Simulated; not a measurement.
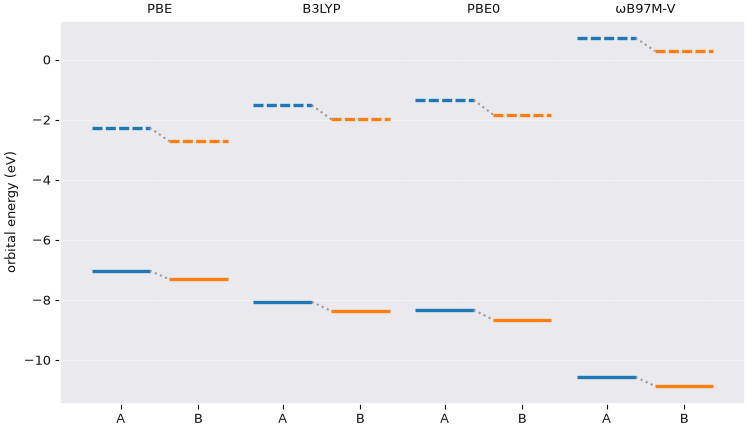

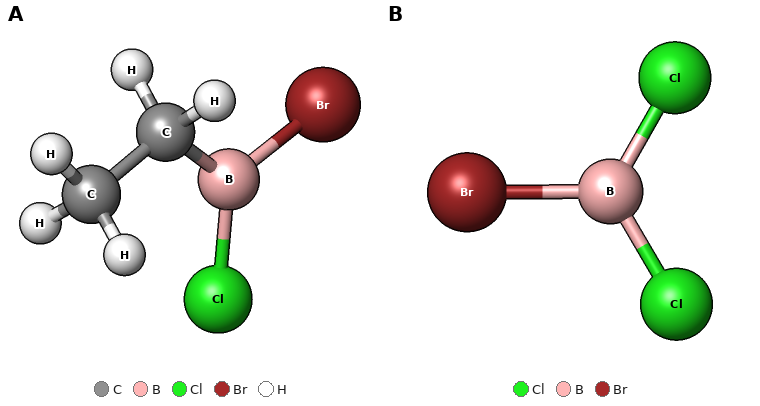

One change: A, C₂H₅BBrCl (SMILES CCB(Cl)Br), becomes B, BBrCl₂ (SMILES ClB(Cl)Br). C₂H₅ on B is replaced by Cl. HOMO (solid) and LUMO (dashed) computed in def2-TZVPP at PBE0-D4/def2-TZVP geometries, both minima by their frequencies, gas phase. Empty levels above zero depend strongly on the basis.

**What does the change do to HOMO and LUMO?**

PBE: the HOMO falls by 0.29 eV, the LUMO falls by 0.45 eV, and the separation goes from 4.76 to 4.59 eV. B3LYP: the HOMO falls by 0.31 eV, the LUMO falls by 0.47 eV, and the separation goes from 6.55 to 6.38 eV. PBE0: the HOMO falls by 0.33 eV, the LUMO falls by 0.49 eV, and the separation goes from 6.99 to 6.83 eV. ωB97M-V: the HOMO falls by 0.31 eV, the LUMO falls by 0.44 eV, and the separation goes from 11.29 to 11.15 eV.

**Do the functionals agree on the effect?**

They agree on the direction for both levels; the HOMO shift lies between −0.33 and −0.29 eV and the LUMO shift between −0.49 and −0.44 eV, while the separations themselves differ by up to 6.6 eV between functionals.

Note: one conformer of each flexible molecule.
